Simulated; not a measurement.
BH3O2F2: geometry relaxation

BH3O2F2, computed with RKS CAM-B3LYP-D4/def2-SVP.

The input holds or restrains some coordinates. It belongs to a series of runs on one base structure; here: pulled along the bonds that form and break, towards end A. Figures and captions count atoms from 1; the log counts them from 0 in places.

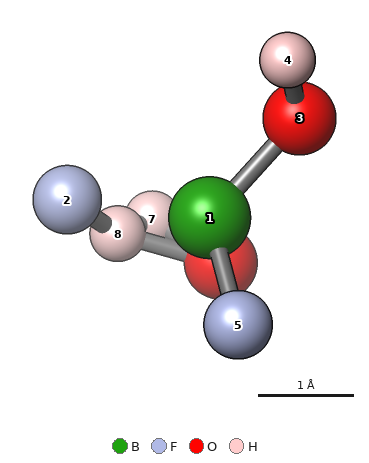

Figure 1. The structure as given in the input (ball-and-stick view, seen at a tilt; atoms are numbered from 1 in the order of the input). Bond lengths as drawn: B–F 1.32 Å, B–O 1.41 Å, F–H 1.04 Å, H–H 0.76 Å and H–O 1.01 to 1.13 Å.

Input:
```yaml
crystal:
  periodic: [false, false, false]
  atoms:
    - { symbol: B, position_ang: [0.0, 0.0, 0.0] }
    - { symbol: F, position_ang: [0.0, 0.0, 1.67] }
    - { symbol: O, position_ang: [1.2211, 0.0, -0.705] }
    - { symbol: H, position_ang: [1.5209, -0.9519, -0.8599] }
    - { symbol: F, position_ang: [-1.1431, 0.0, -0.66] }
    - { symbol: O, position_ang: [0.0766, 1.621, 0.5392] }
    - { symbol: H, position_ang: [0.4753, 1.6492, 1.4668] }
    - { symbol: H, position_ang: [0.0485, 1.0264, 1.5024] }
basis:
  gaussian: { orbitals: def2-SVP }
hamiltonian:
  xc: cam_b3lyp
  dispersion: d4
relax:
  f_tol: 0.15
  max_steps: 25
  restrain:
    - { distance: [0, 5], at: 2.61, k: 30.0 }
    - { distance: [7, 1], at: 2.12, k: 30.0 }
    - { distance: [0, 1], at: 1.32, k: 30.0 }
    - { distance: [7, 5], at: 1.01, k: 30.0 }
output:
  orbitals: {}
```

Machine: 2 threads of Arm Neoverse V1, 24 GiB of memory available, shared host.

Run as:
```bash
dft run input.yaml --threads 2 --pin off --max-ram 3072MiB --backend cpu --events-out ev --progress --plain --runs-dir out
```

Output:
```
The last accepted step is kept in [file] (removed where the run ends without a failure and the disk answers)
Engine: dft, aarch64-unknown-linux-gnu
Functional definition: CAM-B3LYP
  parameter alpha = 0.19
  parameter beta = 0.46
  parameter omega = 0.33/bohr
  parameter ac = 0.81
  exchange = (1 - alpha - beta)*b88_x + beta*b88_x_sr(omega) + alpha*exact_x + beta*exact_x_lr(omega)
  correlation = (1 - ac)*vwn5_c + ac*lyp_c
893 factors; integrals over basis functions are off by at most 3.9e-4 eV
229 factors; integrals over basis functions are off by at most 1.0e-6 eV
mean field evaluation 1: about -10233.5268 eV, gradient 6.5e1 eV
mean field evaluation 2: about -10229.8952 eV, gradient 8.1e1 eV
mean field evaluation 4: about -10240.8533 eV, gradient 2.7e0 eV
mean field evaluation 8: about -10240.9063 eV, gradient 2.2e-1 eV
mean field evaluation 16: about -10240.9064 eV, gradient 3.3e-5 eV
mean field -10240.90641943 eV, -376.3463693785 hartree, gradient 3.3e-5 eV, S^2 0.000000; 0 other end points of the search recorded, 0 dependent functions left out
the calculation of the forces begins
reference -10240.90651196 eV, -376.3463727787 hartree; 21, 21 occupied and 64, 64 virtual orbitals, 893 factors
relax step   1: F+E_penalty+E_count = -10240.99175424 eV  Δ(F+E_penalty+E_count) = +0.000e0 eV  max|allowed force component| = 8.100e0 eV/Å  E_restraint = 31.67030109 eV  max|allowed force component, restraints' pulls added| = 4.001e1 eV/Å  Δτ_max = 0.0000 Å  (27 SCF iters, accepted)
  distance B 0 - O 5 = 1.7100 Å
  distance H 7 - F 1 = 1.0411 Å
  distance B 0 - F 1 = 1.6700 Å
  distance H 7 - O 5 = 1.1323 Å
these checks for a lower state are left out or cut short: starts, cluster_reference, orbital_swaps, neighbouring_geometries, increment
893 factors; integrals over basis functions are off by at most 6.0e-4 eV
229 factors; integrals over basis functions are off by at most 9.8e-7 eV
mean field -10242.32135938 eV, -376.3983674624 hartree, gradient 2.5e-5 eV, S^2 0.000000; 0 other end points of the search recorded, 0 dependent functions left out
[... from here on the field's lines of each further geometry are left out, up to the last ...]
relax step   2: F+E_penalty+E_count = -10242.40737876 eV  Δ(F+E_penalty+E_count) = -1.416e0 eV  max|allowed force component| = 5.966e0 eV/Å  E_restraint = 17.84015155 eV  max|allowed force component, restraints' pulls added| = 2.623e1 eV/Å  Δτ_max = 0.1948 Å  (36 SCF iters, accepted)
relax step   3: F+E_penalty+E_count = -10243.29140399 eV  Δ(F+E_penalty+E_count) = -8.840e-1 eV  max|allowed force component| = 6.183e0 eV/Å  E_restraint = 6.87356542 eV  max|allowed force component, restraints' pulls added| = 1.567e1 eV/Å  Δτ_max = 0.1949 Å  (37 SCF iters, accepted)
relax step   4: F+E_penalty+E_count = -10244.61586678 eV  Δ(F+E_penalty+E_count) = -1.324e0 eV  max|allowed force component| = 5.063e0 eV/Å  E_restraint = 1.23948460 eV  max|allowed force component, restraints' pulls added| = 6.329e0 eV/Å  Δτ_max = 0.1949 Å  (37 SCF iters, accepted)
relax step   5: F+E_penalty+E_count = -10245.89875833 eV  Δ(F+E_penalty+E_count) = -1.283e0 eV  max|allowed force component| = 2.981e0 eV/Å  E_restraint = 0.03328183 eV  max|allowed force component, restraints' pulls added| = 3.163e0 eV/Å  Δτ_max = 0.1991 Å  (30 SCF iters, accepted)
relax step   6: F+E_penalty+E_count = -10246.53737588 eV  Δ(F+E_penalty+E_count) = -6.386e-1 eV  max|allowed force component| = 2.512e0 eV/Å  E_restraint = 0.09866371 eV  max|allowed force component, restraints' pulls added| = 3.169e0 eV/Å  Δτ_max = 0.1944 Å  (35 SCF iters, accepted)
relax step   7: F+E_penalty+E_count = -10246.78462571 eV  Δ(F+E_penalty+E_count) = -2.472e-1 eV  max|allowed force component| = 8.594e-1 eV/Å  E_restraint = 0.01412256 eV  max|allowed force component, restraints' pulls added| = 8.314e-1 eV/Å  Δτ_max = 0.1996 Å  (34 SCF iters, accepted)
relax step   8: F+E_penalty+E_count = -10246.95810333 eV  Δ(F+E_penalty+E_count) = -1.735e-1 eV  max|allowed force component| = 8.624e-1 eV/Å  E_restraint = 0.01248613 eV  max|allowed force component, restraints' pulls added| = 8.624e-1 eV/Å  Δτ_max = 0.1998 Å  (35 SCF iters, accepted)
relax step   9: F+E_penalty+E_count = -10247.05529328 eV  Δ(F+E_penalty+E_count) = -9.719e-2 eV  max|allowed force component| = 9.012e-1 eV/Å  E_restraint = 0.01106076 eV  max|allowed force component, restraints' pulls added| = 6.969e-1 eV/Å  Δτ_max = 0.2000 Å  (34 SCF iters, accepted)
relax step  10: F+E_penalty+E_count = -10247.09088305 eV  Δ(F+E_penalty+E_count) = -3.559e-2 eV  max|allowed force component| = 6.894e-1 eV/Å  E_restraint = 0.01251039 eV  max|allowed force component, restraints' pulls added| = 3.605e-1 eV/Å  Δτ_max = 0.1434 Å  (29 SCF iters, accepted)
the calculation of the forces begins
reference -10247.01810772 eV, -376.5709697804 hartree; 21, 21 occupied and 64, 64 virtual orbitals, 893 factors
relax step  11: F+E_penalty+E_count = -10247.10237228 eV  Δ(F+E_penalty+E_count) = -1.149e-2 eV  max|allowed force component| = 6.544e-1 eV/Å  E_restraint = 0.01353805 eV  max|allowed force component, restraints' pulls added| = 1.426e-1 eV/Å  Δτ_max = 0.0677 Å  (30 SCF iters, accepted)
  distance B 0 - O 5 = 2.6045 Å
  distance H 7 - F 1 = 2.1241 Å
  distance B 0 - F 1 = 1.3321 Å
  distance H 7 - O 5 = 0.9834 Å
893 factors; integrals over basis functions are off by at most 1.2e-3 eV
229 factors; integrals over basis functions are off by at most 1.8e-6 eV
mean field evaluation 96: about -10239.8938 eV, gradient 6.6e1 eV
```

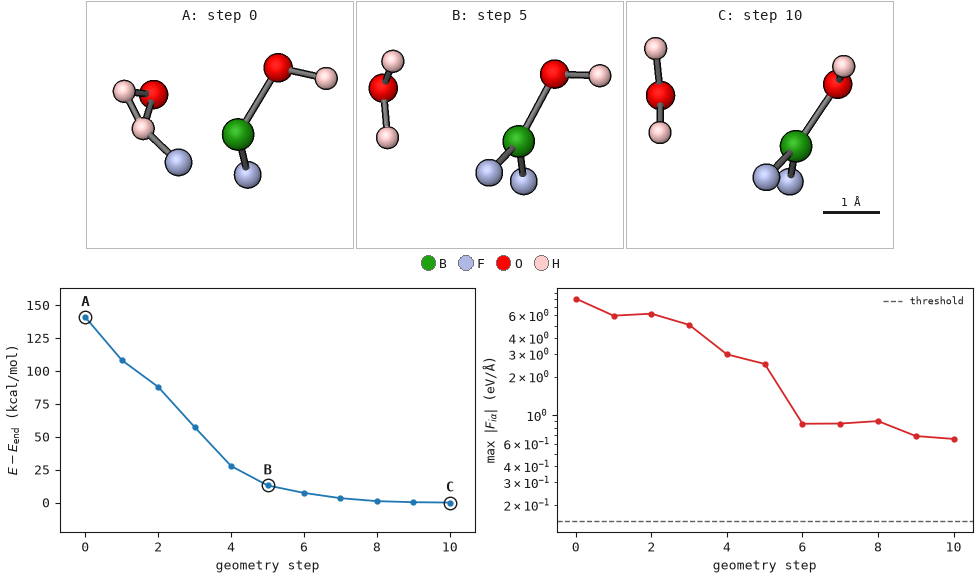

Figure 2. Frames of the restrained relaxation (ball-and-stick view, seen at a tilt) above the curves, on which the letters mark them (the first geometry is step 0 here and step 1 in the log).

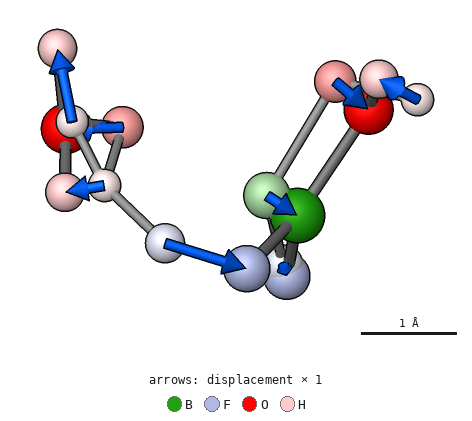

Figure 3. Start (faint) and end (solid) with the displacements as blue arrows, at true length (ball-and-stick view, seen at a tilt). The two geometries are laid on each other by the best rigid fit. The energy falls by 140.9 kcal/mol in 10 geometry steps. Largest force component: 8.1 eV/Å at the start, 0.65 eV/Å at the end. The largest move after the best rigid fit is that of F2, 0.91 Å. By element the largest moves are F 0.91 Å, H 0.81 Å, O 0.63 Å, B 0.39 Å. Among the contacts that change: F2–H8 1.041 → 2.124 Å, H7–H8 0.756 → 1.537 Å, B1–F2 1.670 → 1.332 Å, O6–H8 1.132 → 0.983 Å. Bonds break: F2–H8 (1.04 → 2.12 Å), H7–H8 (0.76 → 1.54 Å). Among the angles that change: H7–O6–H8 40.8° → 104.1°, B1–O3–H4 109.5° → 113.4°. (Atoms are counted from 1 in the order of the input.)

```
mean field -10247.01801127 eV, -376.5709662358 hartree, gradient 8.0e-6 eV, S^2 0.000000; 1 other end points of the search recorded, 0 dependent functions left out
the calculation of the forces begins
reference -10247.01810772 eV, -376.5709697804 hartree; 21, 21 occupied and 64, 64 virtual orbitals, 893 factors
Total energy: -10247.10246874 eV, -376.5740699906 hartree
Atom 0 at    -0.108903    -0.342125    -0.148546 Å, force     0.081788     0.280901    -0.267955 eV/Å
Atom 1 at    -0.127336    -0.689324     1.137413 Å, force     0.006147    -0.205915     0.245030 eV/Å
Atom 2 at     1.021805    -0.404748    -0.874353 Å, force    -0.142592    -0.037656     0.002500 eV/Å
Atom 3 at     1.777565    -0.729963    -0.376609 Å, force     0.075501     0.009013     0.060253 eV/Å
Atom 4 at    -1.252900    -0.061177    -0.730046 Å, force    -0.011596     0.000066     0.002507 eV/Å
Atom 5 at     0.050975     1.977980     1.024156 Å, force    -0.162707    -0.654381     0.526411 eV/Å
Atom 6 at     0.965981     2.250659     1.167708 Å, force     0.006967    -0.000225    -0.005580 eV/Å
Atom 7 at    -0.127887     1.343398     1.753777 Å, force     0.146492     0.608196    -0.563166 eV/Å
Dipole moment:     0.653486    -0.112067     0.452802 e Å
```

Trajectory as extended XYZ (Å, eV, eV/Å), 11 frames, from step=1 to step=11:
```
8
Properties=species:S:1:pos:R:3:forces:R:3 step=1 energy=-10240.99175
B     0.0000    0.0000    0.0000    2.1127   6.2072  -0.3935
F     0.0000    0.0000    1.6700   -0.5574  -8.0996   1.6497
O     1.2211    0.0000   -0.7050   -0.5962  -4.0834   1.3048
H     1.5209   -0.9519   -0.8599   -0.3591   1.7886  -0.0674
F    -1.1431    0.0000   -0.6600   -0.3296  -1.6490   0.8840
O     0.0766    1.6210    0.5392    0.1290   2.9878  -1.0915
H     0.4753    1.6492    1.4668    4.9327   7.5609  -2.2870
H     0.0485    1.0264    1.5024   -5.3321  -4.7125   0.0009
8
Properties=species:S:1:pos:R:3:forces:R:3 step=2 energy=-10242.40738
B     0.0039   -0.0828    0.0160    1.3512   4.1240   0.4392
F    -0.0143   -0.1867    1.6165   -0.1715  -2.5743  -2.2785
O     1.2137   -0.0311   -0.6878   -1.0876  -2.5583   1.3983
H     1.5227   -0.9482   -0.8645    0.0257   0.7791  -0.0927
F    -1.1423   -0.0209   -0.6471    0.1947  -1.2309   1.1126
O     0.0775    1.7776    0.5865   -0.5522  -0.6370   1.1266
H     0.5219    1.7241    1.4616    5.4489   5.9659  -0.1275
H     0.0162    1.1128    1.4724   -5.2092  -3.8685  -1.5780
8
Properties=species:S:1:pos:R:3:forces:R:3 step=3 energy=-10243.29140
B     0.0068   -0.2061    0.0374    0.5833   3.0321   0.7029
F    -0.0109   -0.3578    1.5231   -0.1256  -0.9865  -3.3144
O     1.1983   -0.0543   -0.6702   -1.2666  -1.8245   1.3262
H     1.5270   -0.9438   -0.8664    0.4523   0.1113  -0.2085
F    -1.1370   -0.0321   -0.6315    0.5579  -1.1692   1.2694
O     0.0745    1.9050    0.6468   -0.5113  -1.1537   1.8628
H     0.5856    1.7817    1.4690    6.1828   4.8662   0.1881
H    -0.0449    1.2522    1.4452   -5.8728  -2.8756  -1.8265
8
Properties=species:S:1:pos:R:3:forces:R:3 step=4 energy=-10244.61587
B     0.0101   -0.3025    0.0524    0.2117   2.7323  -0.5395
F     0.0069   -0.5145    1.4086   -0.2653  -0.4843  -1.5270
O     1.1778   -0.0817   -0.6515   -0.8107  -1.4604   0.8520
H     1.5368   -0.9485   -0.8680    0.6355  -0.0743  -0.2362
F    -1.1268   -0.0531   -0.6081    0.3529  -1.0712   1.1081
O     0.0722    2.0206    0.7110    0.5091  -1.1835   2.4686
H     0.6801    1.8301    1.4693    4.4296   3.0128  -1.0851
H    -0.1578    1.3944    1.4397   -5.0628  -1.4714  -1.0410
8
Properties=species:S:1:pos:R:3:forces:R:3 step=5 energy=-10245.89876
B     0.0230   -0.3256    0.0350   -0.3994   1.8926  -1.2244
F     0.0308   -0.6054    1.3195   -0.3117  -0.5116   0.6579
O     1.1623   -0.1259   -0.6544    0.3234  -0.7982  -0.1435
H     1.5596   -0.9748   -0.8680    0.5545  -0.0408  -0.1248
F    -1.1260   -0.1005   -0.5891   -0.0864  -0.5679   0.6129
O     0.0833    2.1233    0.8052    0.2423  -2.2986   2.9814
H     0.7922    1.8565    1.4364    2.0885   1.6113  -1.3434
H    -0.3258    1.4970    1.4689   -2.4111   0.7132  -1.4161
8
Properties=species:S:1:pos:R:3:forces:R:3 step=6 energy=-10246.53738
B     0.0106   -0.2657    0.0149    0.4806   0.0372  -2.5121
F    -0.0005   -0.6179    1.2662   -0.0823  -0.1476   1.3776
O     1.1765   -0.1777   -0.7080   -0.6385  -0.1481   0.4279
H     1.6119   -1.0302   -0.8406    0.0995   0.2064   0.1599
F    -1.1540   -0.1924   -0.6185    0.1795   0.2430   0.4416
O     0.0406    2.2017    0.9778    1.8350  -2.4740   1.8470
H     0.9498    1.9162    1.3561   -1.5727   1.2183  -1.2198
H    -0.4356    1.5107    1.5055   -0.3011   1.0648  -0.5221
8
Properties=species:S:1:pos:R:3:forces:R:3 step=7 energy=-10246.78463
B     0.0174   -0.2906   -0.0804   -0.7712   0.6370   0.1127
F    -0.0126   -0.4714    1.2400    0.2486  -0.6041   0.1208
O     1.1608   -0.2460   -0.7883    0.0001  -0.4486  -0.2307
H     1.6853   -1.0575   -0.7794    0.0870   0.2848   0.1736
F    -1.1780   -0.1939   -0.6485    0.4161   0.0093  -0.0363
O     0.0291    2.0919    1.0073   -0.2400  -0.6944   0.8594
H     0.9390    1.9457    1.3057    0.1025   0.2109  -0.2489
H    -0.4417    1.5665    1.6971    0.1570   0.6051  -0.7506
8
Properties=species:S:1:pos:R:3:forces:R:3 step=8 energy=-10246.95810
B    -0.0207   -0.2803   -0.0990   -0.0573   0.2982  -0.0476
F     0.0176   -0.5887    1.1971    0.0311  -0.3534   0.2129
O     1.0958   -0.2918   -0.8527    0.2625  -0.8624  -0.0454
H     1.7290   -0.9934   -0.5952   -0.3475   0.8055  -0.0131
F    -1.2127   -0.0783   -0.6198    0.1009   0.1263  -0.0690
O     0.0257    2.0697    1.0115   -0.3585  -0.7485   0.4901
H     0.9614    2.0606    1.2611   -0.1393  -0.0053   0.0188
H    -0.3968    1.4470    1.6505    0.5080   0.7395  -0.5467
8
Properties=species:S:1:pos:R:3:forces:R:3 step=9 energy=-10247.05529
B    -0.0589   -0.3122   -0.1193   -0.3087   0.3204  -0.4628
F    -0.0329   -0.7087    1.1519    0.0129  -0.1276   0.2834
O     1.0394   -0.3820   -0.8915    0.6969  -0.6913   0.5409
H     1.7652   -0.8732   -0.4396   -0.6911   0.6570  -0.4905
F    -1.2282    0.0200   -0.6344    0.2642  -0.0681   0.0849
O     0.0128    2.0320    0.9993    0.1992  -0.9012   0.7774
H     0.9421    2.2240    1.2223   -0.4113  -0.0539  -0.1159
H    -0.2403    1.3448    1.6648    0.2380   0.8648  -0.6173
8
Properties=species:S:1:pos:R:3:forces:R:3 step=10 energy=-10247.09088
B    -0.1054   -0.3440   -0.1316    0.1352   0.1503  -0.1901
F    -0.1320   -0.6920    1.1523   -0.0094  -0.1534   0.3444
O     1.0111   -0.4413   -0.8646    0.0283   0.0866  -0.3605
H     1.8146   -0.7387   -0.4326   -0.0431  -0.0353   0.2387
F    -1.2402   -0.0366   -0.7147   -0.1098   0.0162  -0.0093
O     0.0503    1.9903    1.0146   -0.1691  -0.6894   0.5352
H     0.9600    2.2566    1.1983    0.0052   0.0038  -0.0090
H    -0.1591    1.3504    1.7318    0.1627   0.6211  -0.5494
8
Properties=species:S:1:pos:R:3:forces:R:3 step=11 energy=-10247.10237
B    -0.1089   -0.3421   -0.1485    0.0818   0.2809  -0.2680
F    -0.1273   -0.6893    1.1374    0.0061  -0.2059   0.2450
O     1.0218   -0.4047   -0.8744   -0.1426  -0.0377   0.0025
H     1.7776   -0.7300   -0.3766    0.0755   0.0090   0.0603
F    -1.2529   -0.0612   -0.7300   -0.0116   0.0001   0.0025
O     0.0510    1.9780    1.0242   -0.1627  -0.6544   0.5264
H     0.9660    2.2507    1.1677    0.0070  -0.0002  -0.0056
H    -0.1279    1.3434    1.7538    0.1465   0.6082  -0.5632
```

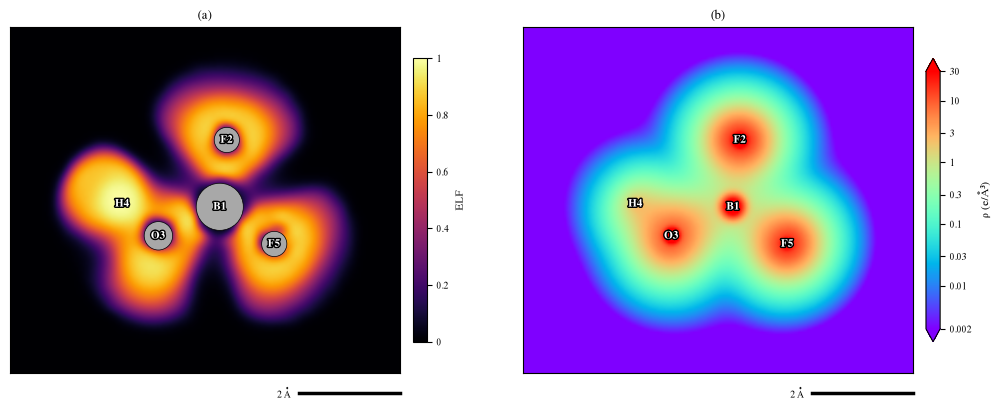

Figure 4. (a) ELF; (b) electron density on the plane of atoms F2, B1 and O3. Grey discs, where drawn, cover atomic cores. The section cuts through B, F, O and H sites. B–F (1.31 Å): ρ is about 2.3 e/Å³ halfway; the ELF peaks at about 0.85 between the atoms, which marks a shared but strongly polarised pair. B–O (1.35 Å): ρ is about 2.2 e/Å³ halfway; the ELF peaks at about 0.90 between the atoms, which marks a polar covalent bond.

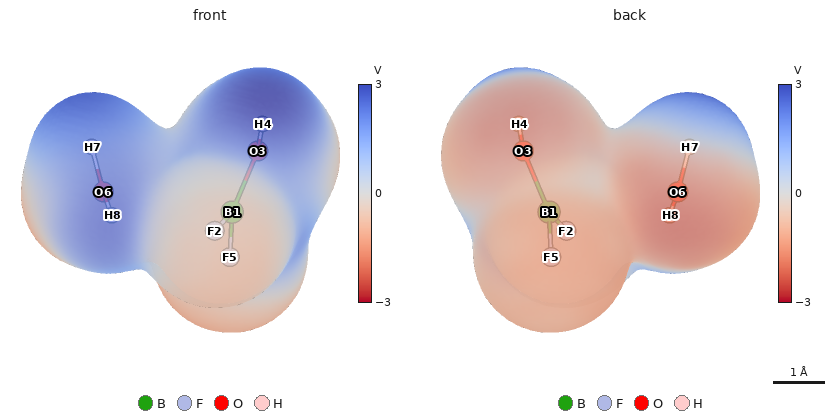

Figure 5. The molecular electrostatic potential painted on the density surface at 0.002 e/bohr³, seen at a tilt and from behind; red is negative and blue positive.

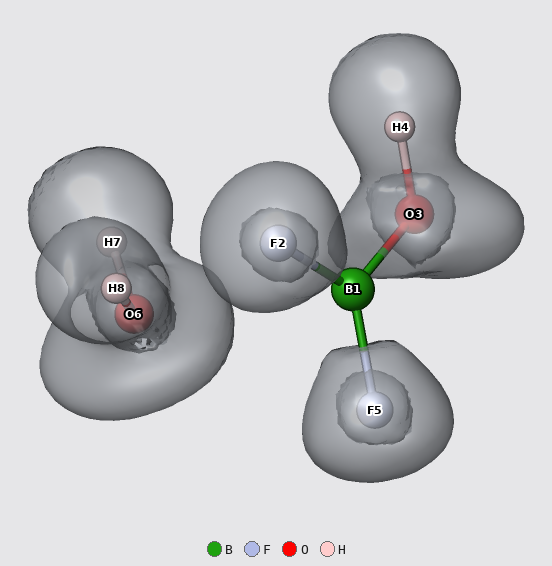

Figure 6. Isosurface of the ELF at 0.75 (grey), seen at a tilt. Core shells and regions of very low density are left out. Along the contacts the grid gives the following. B1···O6 (2.60 Å): the ELF is only about 0.10 between them. B–F (1.31 Å): the ELF peaks at about 0.85 between the atoms, which marks a shared but strongly polarised pair.

Key numbers:

- outcome: converged under the restraints of the input
- total energy: −10247.1025 eV
- mean-field energy: −10247.0181 eV
- largest force (length of the vector) at the end, held atoms and coordinates included: 0.855 eV/Å
- wall time: 24 s (CPU time 46 s)
- peak memory: 0.18 GiB
